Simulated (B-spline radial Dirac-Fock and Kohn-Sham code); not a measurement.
Bh, Hs, Cn, Fl, Mc, Lv and Og. Computed with a radial B-spline solver: Dirac–Fock ΔSCF (average of configuration, Fermi nucleus, Breit and QED terms, no correlation).

What should this plot look like? A Moseley plot: square roots of X-ray line energies of free neutral atoms against atomic number.

Kα1 runs from 144.4 keV (Bh) to 190.0 keV (Og), and its square root rises by 0.161 √keV a unit of Z on average; Kβ1 runs from 162.3 keV (Bh) to 212.1 keV (Og), and its square root rises by 0.166 √keV a unit of Z on average. The non-relativistic hydrogen-like slope for Kα1 is 0.101 √keV.

Here it is:

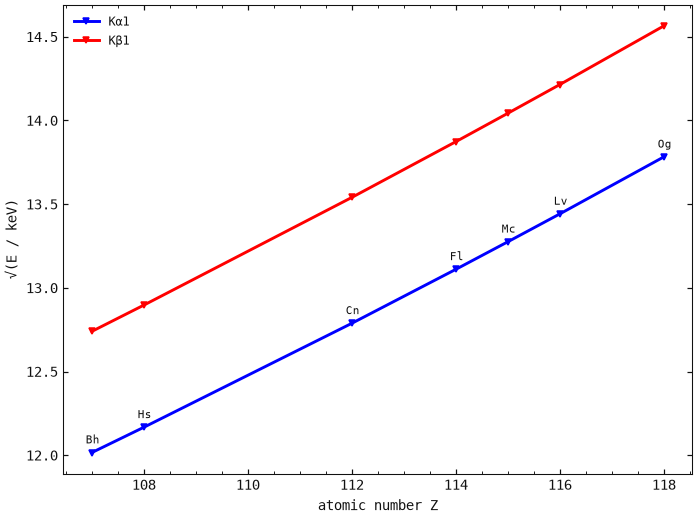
